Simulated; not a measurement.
Geometry relaxation, with input and output: C2H9NSi2 (part 1 of 2)

The run: geometry relaxation of C2H9NSi2. Method and program: RKS PBE0-D4/STO-3G.

It belongs to a series of runs on one base structure; here: end point B relaxed. Figures and captions count atoms from 1; the log counts them from 0 in places.

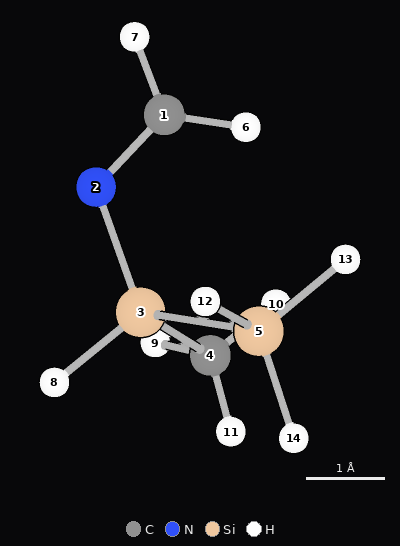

**Figure 1.** The starting structure (ball-and-stick view, seen at an oblique angle; atoms are numbered from 1 in the order of the input). Bond lengths as drawn: C–H 1.02 to 1.16 Å, C–N 1.31 Å, C–Si 1.87 Å, H–Si 1.46 to 1.53 Å, N–Si 1.73 Å and Si–Si 2.36 Å.

Input file
```yaml
crystal:
  periodic: [false, false, false]
  atoms:
    - { symbol: C, position_ang: [-1.5425, -0.8281, 1.3879] }
    - { symbol: "N", position_ang: [-1.6744, -0.7359, 0.0914] }
    - { symbol: Si, position_ang: [-0.387, -0.0026, -0.8048] }
    - { symbol: C, position_ang: [-0.1298, 1.75, -0.1994] }
    - { symbol: Si, position_ang: [1.6916, -1.088, -0.5735] }
    - { symbol: H, position_ang: [-0.7487, -0.3822, 1.9779] }
    - { symbol: H, position_ang: [-2.3903, -1.2392, 1.9494] }
    - { symbol: H, position_ang: [-0.7037, 0.019, -2.2303] }
    - { symbol: H, position_ang: [-1.1529, 2.2867, -0.2477] }
    - { symbol: H, position_ang: [0.101, 1.7886, 0.8785] }
    - { symbol: H, position_ang: [0.528, 2.2941, -0.7579] }
    - { symbol: H, position_ang: [1.56817, -2.51376, -1.10747] }
    - { symbol: H, position_ang: [2.02448, -1.16004, 0.85554] }
    - { symbol: H, position_ang: [2.7248, -0.40016, -1.34191] }
basis:
  gaussian: { orbitals: STO-3G }
hamiltonian:
  xc: pbe0
  dispersion: d4
relax:
  f_tol: 0.015
  max_steps: 40
output:
  orbitals: {}
```

Hardware: 1 thread of Intel Xeon (Granite Rapids), 128 GiB of memory available, shared host.

Launched with:
```bash
dft run input.yaml --threads 1 --pin off --max-ram 2048MiB --backend cpu --events-out ev --progress --plain --runs-dir out
```

Log
```
The last accepted step is kept in [file] (removed where the run ends without a failure and the disk answers)
Engine: dft, x86_64-unknown-linux-gnu
Functional definition: PBE0
  parameter a = 0.25
  parameter kappa = 0.804
  parameter beta = 0.06672455060314922
  exchange = (1 - a)*pbe_x(kappa = kappa, mu = beta*pi^2/3) + a*exact_x
  correlation = pbe_c(beta = beta)
582 factors; integrals over basis functions are off by at most 1.2e-5 eV
mean field evaluation 1: about -19224.7870 eV, gradient 2.7e1 eV
mean field evaluation 2: about -19221.8743 eV, gradient 4.4e1 eV
mean field evaluation 4: about -19227.1283 eV, gradient 9.5e-1 eV
mean field evaluation 8: about -19227.0632 eV, gradient 1.1e-2 eV
mean field -19227.06323315 eV, -706.5815412467 hartree, gradient 9.2e-6 eV, S^2 0.000000; 0 other end points of the search recorded, 0 dependent functions left out
the calculation of the forces begins
reference -19227.06325299 eV, -706.5815419758 hartree; 28, 28 occupied and 14, 14 virtual orbitals, 582 factors
relax step   1: F+E_penalty+E_count = -19227.35120682 eV  Δ(F+E_penalty+E_count) = +0.000e0 eV  max|allowed force component| = 5.360e0 eV/Å  Δτ_max = 0.0000 Å  (23 SCF iters, accepted)
these checks for a lower state are left out or cut short: starts, cluster_reference, orbital_swaps, neighbouring_geometries, increment
582 factors; integrals over basis functions are off by at most 1.6e-5 eV
mean field evaluation 16: about -19227.2391 eV, gradient 4.5e-1 eV
mean field -19227.16937458 eV, -706.5854418724 hartree, gradient 2.0e-5 eV, S^2 0.000000; 0 other end points of the search recorded, 0 dependent functions left out
[... from here on the field's lines of each further geometry are left out, up to the last ...]
relax step   2: F+E_penalty+E_count = -19227.45794960 eV  Δ(F+E_penalty+E_count) = -1.067e-1 eV  max|allowed force component| = 3.472e0 eV/Å  Δτ_max = 0.1927 Å  (31 SCF iters, accepted)
relax step   3: F+E_penalty+E_count = -19227.84542465 eV  Δ(F+E_penalty+E_count) = -3.875e-1 eV  max|allowed force component| = 1.194e0 eV/Å  Δτ_max = 0.2000 Å  (26 SCF iters, accepted)
relax step   4: F+E_penalty+E_count = -19227.96137887 eV  Δ(F+E_penalty+E_count) = -1.160e-1 eV  max|allowed force component| = 1.244e0 eV/Å  Δτ_max = 0.2000 Å  (26 SCF iters, accepted)
relax step   5: F+E_penalty+E_count = -19227.94856393 eV  Δ(F+E_penalty+E_count) = +1.281e-2 eV  max|allowed force component| = 1.285e0 eV/Å  Δτ_max = 0.2000 Å  (25 SCF iters, rejected (line search))
relax step   6: F+E_penalty+E_count = -19227.98862824 eV  Δ(F+E_penalty+E_count) = -2.725e-2 eV  max|allowed force component| = 5.547e-1 eV/Å  Δτ_max = 0.1000 Å  (25 SCF iters, accepted)
relax step   7: F+E_penalty+E_count = -19227.99562165 eV  Δ(F+E_penalty+E_count) = -6.993e-3 eV  max|allowed force component| = 6.204e-2 eV/Å  Δτ_max = 0.0489 Å  (25 SCF iters, accepted)
relax step   8: F+E_penalty+E_count = -19227.99620893 eV  Δ(F+E_penalty+E_count) = -5.873e-4 eV  max|allowed force component| = 2.695e-2 eV/Å  Δτ_max = 0.0231 Å  (27 SCF iters, accepted)
relax step   9: F+E_penalty+E_count = -19227.99737853 eV  Δ(F+E_penalty+E_count) = -1.170e-3 eV  max|allowed force component| = 1.763e-1 eV/Å  Δτ_max = 0.0980 Å  (25 SCF iters, accepted)
relax step  10: F+E_penalty+E_count = -19228.00133341 eV  Δ(F+E_penalty+E_count) = -3.955e-3 eV  max|allowed force component| = 3.771e-1 eV/Å  Δτ_max = 0.2000 Å  (26 SCF iters, accepted)
relax step  11: F+E_penalty+E_count = -19227.99183532 eV  Δ(F+E_penalty+E_count) = +9.498e-3 eV  max|allowed force component| = 8.133e-1 eV/Å  Δτ_max = 0.1927 Å  (26 SCF iters, rejected (line search))
relax step  12: F+E_penalty+E_count = -19228.00777782 eV  Δ(F+E_penalty+E_count) = -6.444e-3 eV  max|allowed force component| = 4.909e-2 eV/Å  Δτ_max = 0.0963 Å  (25 SCF iters, accepted)
relax step  13: F+E_penalty+E_count = -19228.01174123 eV  Δ(F+E_penalty+E_count) = -3.963e-3 eV  max|allowed force component| = 6.224e-2 eV/Å  Δτ_max = 0.0999 Å  (25 SCF iters, accepted)
relax step  14: F+E_penalty+E_count = -19228.01457578 eV  Δ(F+E_penalty+E_count) = -2.835e-3 eV  max|allowed force component| = 3.540e-1 eV/Å  Δτ_max = 0.1467 Å  (26 SCF iters, accepted)
relax step  15: F+E_penalty+E_count = -19228.01683190 eV  Δ(F+E_penalty+E_count) = -2.256e-3 eV  max|allowed force component| = 2.800e-1 eV/Å  Δτ_max = 0.0567 Å  (26 SCF iters, accepted)
relax step  16: F+E_penalty+E_count = -19228.02459070 eV  Δ(F+E_penalty+E_count) = -7.759e-3 eV  max|allowed force component| = 6.647e-2 eV/Å  Δτ_max = 0.2000 Å  (27 SCF iters, accepted)
relax step  17: F+E_penalty+E_count = -19228.02720846 eV  Δ(F+E_penalty+E_count) = -2.618e-3 eV  max|allowed force component| = 2.494e-1 eV/Å  Δτ_max = 0.0502 Å  (25 SCF iters, accepted)
relax step  18: F+E_penalty+E_count = -19228.02864009 eV  Δ(F+E_penalty+E_count) = -1.432e-3 eV  max|allowed force component| = 1.294e-1 eV/Å  Δτ_max = 0.1238 Å  (25 SCF iters, accepted)
relax step  19: F+E_penalty+E_count = -19228.02847661 eV  Δ(F+E_penalty+E_count) = +1.635e-4 eV  max|allowed force component| = 3.222e-1 eV/Å  Δτ_max = 0.0936 Å  (26 SCF iters, rejected (line search))
relax step  20: F+E_penalty+E_count = -19228.02854143 eV  Δ(F+E_penalty+E_count) = +9.865e-5 eV  max|allowed force component| = 1.464e-1 eV/Å  Δτ_max = 0.0468 Å  (25 SCF iters, rejected (line search))
relax step  21: F+E_penalty+E_count = -19228.03024433 eV  Δ(F+E_penalty+E_count) = -1.604e-3 eV  max|allowed force component| = 6.065e-2 eV/Å  Δτ_max = 0.0226 Å  (26 SCF iters, accepted)
relax step  22: F+E_penalty+E_count = -19228.03092630 eV  Δ(F+E_penalty+E_count) = -6.820e-4 eV  max|allowed force component| = 1.895e-2 eV/Å  Δτ_max = 0.0461 Å  (25 SCF iters, accepted)
relax step  23: F+E_penalty+E_count = -19228.03105395 eV  Δ(F+E_penalty+E_count) = -1.277e-4 eV  max|allowed force component| = 5.214e-2 eV/Å  Δτ_max = 0.0384 Å  (25 SCF iters, accepted)
relax step  24: F+E_penalty+E_count = -19228.03115004 eV  Δ(F+E_penalty+E_count) = -9.609e-5 eV  max|allowed force component| = 5.337e-2 eV/Å  Δτ_max = 0.0117 Å  (21 SCF iters, accepted)
relax step  25: F+E_penalty+E_count = -19228.03122840 eV  Δ(F+E_penalty+E_count) = -7.836e-5 eV  max|allowed force component| = 2.322e-2 eV/Å  Δτ_max = 0.0061 Å  (21 SCF iters, accepted)
the calculation of the forces begins
reference -19227.74779966 eV, -706.6066986018 hartree; 28, 28 occupied and 14, 14 virtual orbitals, 584 factors
relax step  26: F+E_penalty+E_count = -19228.03126610 eV  Δ(F+E_penalty+E_count) = -3.770e-5 eV  max|allowed force component| = 2.796e-3 eV/Å  Δτ_max = 0.0059 Å  (21 SCF iters, accepted)
584 factors; integrals over basis functions are off by at most 1.4e-5 eV
mean field evaluation 192: about -19227.6870 eV, gradient 6.4e0 eV
```

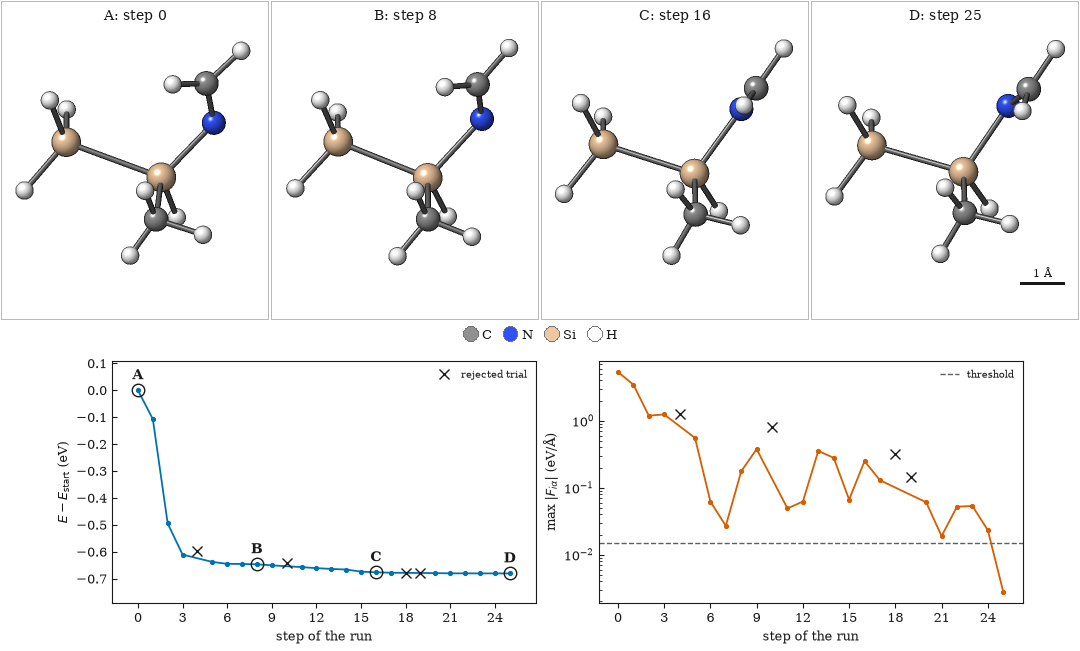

**Figure 2.** Frames of the relaxation (ball-and-stick view, seen at a tilt) above the curves, on which the letters mark them (the first geometry is step 0 here and step 1 in the log).

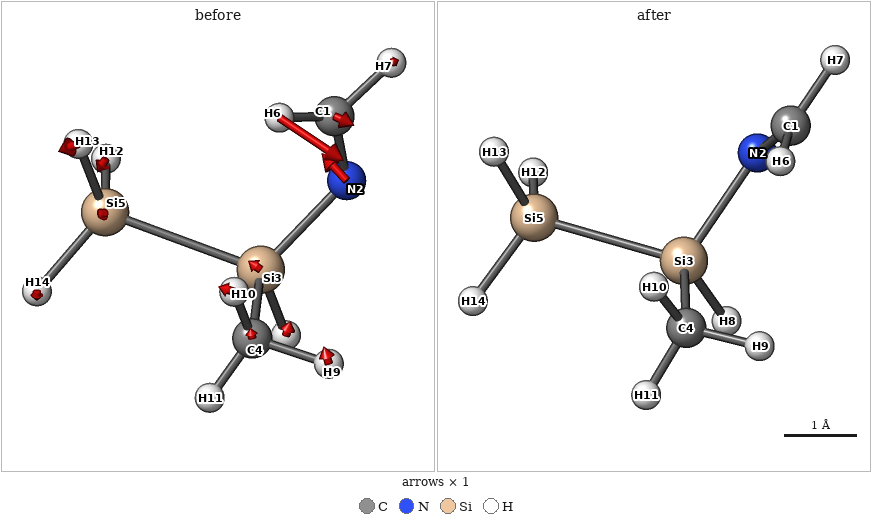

**Figure 3.** Before (left) and after (right) the relaxation, at one scale (ball-and-stick view, seen at a tilt). The red arrows give the displacements, at true length. The largest move after the best rigid fit is that of H6, 1.13 Å. By element the largest moves are H 1.13 Å, N 0.54 Å, C 0.32 Å, Si 0.22 Å. Among the contacts that change: Si3–Si5 2.356 → 2.250 Å, N2–Si3 1.732 → 1.818 Å, Si5–H12 1.527 → 1.443 Å, C4–H11 1.020 → 1.094 Å. Among the angles that change: N2–Si3–Si5 114.2° → 107.7°, C4–Si3–Si5 106.2° → 112.1°, H9–C4–H10 102.1° → 107.9°. Over 25 geometry steps the energy falls by 0.680 eV. The largest force component goes from 5.4 to 0.0028 eV/Å. The line search rejected the trial steps at points 4, 10, 18, 19 (counted from 0) and went back. (Atoms are counted from 1 in the order of the input.)

```
mean field -19227.74777967 eV, -706.6066978672 hartree, gradient 7.0e-6 eV, S^2 0.000000; 1 other end points of the search recorded, 0 dependent functions left out
the calculation of the forces begins
reference -19227.74779966 eV, -706.6066986018 hartree; 28, 28 occupied and 14, 14 virtual orbitals, 584 factors
Total energy: -19228.03128609 eV, -706.6171165361 hartree
Atom 0 at    -1.807183    -0.647010     1.368228 Å, force    -0.000780     0.000794     0.001997 eV/Å
Atom 1 at    -1.361412    -1.135823     0.256768 Å, force    -0.000058    -0.002431    -0.002796 eV/Å
Atom 2 at    -0.220662    -0.095227    -0.703468 Å, force     0.000981     0.000728     0.001414 eV/Å
Atom 3 at    -0.107421     1.663800    -0.064623 Å, force    -0.000450     0.000268     0.000192 eV/Å
Atom 4 at     1.783322    -1.118445    -0.723872 Å, force     0.001409     0.000039    -0.000091 eV/Å
Atom 5 at    -1.580422     0.349019     1.801629 Å, force     0.000291     0.001636    -0.000459 eV/Å
Atom 6 at    -2.496586    -1.253021     1.985373 Å, force    -0.000787    -0.000757    -0.000036 eV/Å
Atom 7 at    -0.787155    -0.057975    -2.034195 Å, force    -0.001235    -0.000202    -0.000106 eV/Å
Atom 8 at    -1.092136     2.139142    -0.023935 Å, force     0.000178     0.000149     0.000026 eV/Å
Atom 9 at     0.330511     1.711151     0.936693 Å, force     0.000368    -0.000108     0.000327 eV/Å
Atom 10 at     0.522165     2.263880    -0.729006 Å, force     0.000028     0.000106    -0.000025 eV/Å
Atom 11 at     1.690315    -2.433713    -1.309094 Å, force    -0.000061     0.000010     0.000458 eV/Å
Atom 12 at     2.308010    -1.250520     0.613895 Å, force     0.000099     0.000125    -0.000399 eV/Å
Atom 13 at     2.727405    -0.346817    -1.496735 Å, force     0.000018    -0.000357    -0.000504 eV/Å
Dipole moment:     0.154565     0.315058     0.046688 e Å
```

Trajectory as extended XYZ (Å, eV, eV/Å), 15 of the 26 frames kept, from step=1 to step=26
```
14
Properties=species:S:1:pos:R:3:forces:R:3 step=1 energy=-19227.35121
C    -1.5425   -0.8281    1.3879   -1.1370   0.4864  -1.8695
N    -1.6744   -0.7359    0.0914   -1.4498  -1.3954   1.8238
Si   -0.3870   -0.0026   -0.8048    3.8250   0.4736  -1.3565
C    -0.1298    1.7500   -0.1994   -5.3604  -0.7497   2.4486
Si    1.6916   -1.0880   -0.5735   -1.5567  -1.2005  -0.4417
H    -0.7487   -0.3822    1.9779    0.8548   0.0906   0.6911
H    -2.3903   -1.2392    1.9494   -0.0403  -0.2929   0.4038
H    -0.7037    0.0190   -2.2303   -0.2416   0.0161   0.4378
H    -1.1529    2.2867   -0.2477    1.9090  -0.8323  -0.1735
H     0.1010    1.7886    0.8785    0.4663  -0.1081  -0.4909
H     0.5280    2.2941   -0.7579    2.5815   1.8953  -1.8465
H     1.5682   -2.5138   -1.1075    0.2886   1.7201   0.6871
H     2.0245   -1.1600    0.8555    0.0876   0.0582  -0.6661
H     2.7248   -0.4002   -1.3419   -0.2269  -0.1614   0.3525
14
Properties=species:S:1:pos:R:3:forces:R:3 step=3 energy=-19227.84542
C    -1.6257   -0.8756    1.4282    1.1944  -0.8275  -0.5448
N    -1.6249   -0.8018    0.1236   -0.8795   0.0933   0.8770
Si   -0.3080    0.0588   -0.7970   -0.1421   0.1378   0.2974
C    -0.1307    1.8601   -0.2645   -0.3051  -0.3838   0.2999
Si    1.5969   -1.0966   -0.5534    0.4583   0.0548   0.0387
H    -0.7588   -0.5856    2.0889   -0.6562   0.2569  -0.1715
H    -2.3924   -1.4959    1.9815    0.3082   0.7295  -0.6480
H    -0.7308    0.0682   -2.1849   -0.0434  -0.1005   0.1513
H    -1.0895    2.3874   -0.3642    0.1997  -0.0438  -0.0568
H     0.1740    1.9281    0.7862    0.0194   0.0505  -0.0736
H     0.6186    2.3744   -0.8700    0.0237   0.0495  -0.0766
H     1.5231   -2.4492   -1.0440   -0.1292  -0.0293  -0.0495
H     2.0115   -1.1593    0.8304   -0.0904   0.0368  -0.0413
H     2.6454   -0.4246   -1.2832    0.0424  -0.0241  -0.0020
14
Properties=species:S:1:pos:R:3:forces:R:3 step=5 energy=-19227.94856 accepted=F
C    -1.5369   -0.8413    1.3534   -0.2028  -0.0976  -0.9327
N    -1.7007   -0.8651    0.0491    0.1668   0.1627   1.2847
Si   -0.3334    0.0226   -0.7968    0.1605  -0.1929  -0.1348
C    -0.1844    1.7870   -0.1899   -0.0239   0.0187   0.0401
Si    1.6005   -1.1022   -0.5564    0.0484  -0.0088   0.0548
H    -0.6949   -0.3789    1.8927    0.2357   0.1729   0.1647
H    -2.2587   -1.3132    2.0473   -0.1466  -0.0801  -0.3482
H    -0.6643    0.0584   -2.1967   -0.1738   0.0268  -0.1498
H    -1.1194    2.3327   -0.3482    0.0049   0.0257   0.0413
H     0.0620    1.8333    0.8765   -0.0288   0.0186  -0.0562
H     0.6046    2.3126   -0.7402   -0.0422  -0.0393   0.0440
H     1.4938   -2.4416   -1.0827   -0.0003   0.0068   0.0040
H     1.9806   -1.1931    0.8338   -0.0016  -0.0044  -0.0188
H     2.6600   -0.4231   -1.2641    0.0037  -0.0091   0.0070
14
Properties=species:S:1:pos:R:3:forces:R:3 step=6 energy=-19227.98863
C    -1.5580   -0.8465    1.3841    0.0333  -0.0199   0.5547
N    -1.6539   -0.8060    0.1012   -0.0509  -0.1232  -0.5524
Si   -0.3116    0.0284   -0.8037    0.0492   0.0327   0.0148
C    -0.1619    1.7996   -0.2116   -0.0735  -0.0347   0.0159
Si    1.6223   -1.1005   -0.5701    0.0166  -0.0087   0.0357
H    -0.7572   -0.4021    2.0190   -0.0762  -0.0736  -0.0517
H    -2.3405   -1.3809    1.9614    0.0797   0.1362   0.0026
H    -0.7236    0.0338   -2.1902   -0.0301   0.0305   0.0272
H    -1.1188    2.3196   -0.3181    0.0194   0.0343   0.0079
H     0.1326    1.8516    0.8412   -0.0016  -0.0064  -0.0174
H     0.5836    2.3452   -0.7962    0.0322   0.0273  -0.0202
H     1.5175   -2.4444   -1.0843   -0.0137   0.0026  -0.0068
H     1.9921   -1.1807    0.8231    0.0110  -0.0004  -0.0123
H     2.6859   -0.4288   -1.2780    0.0047   0.0032   0.0020
```

Run time: the PBE0-D4/STO-3G relaxation behind this (14 atoms in its input) needed 48 s of wall time on one thread of Intel Xeon 6975P-C (Granite Rapids). The machine was shared with other jobs. The program was a development build.
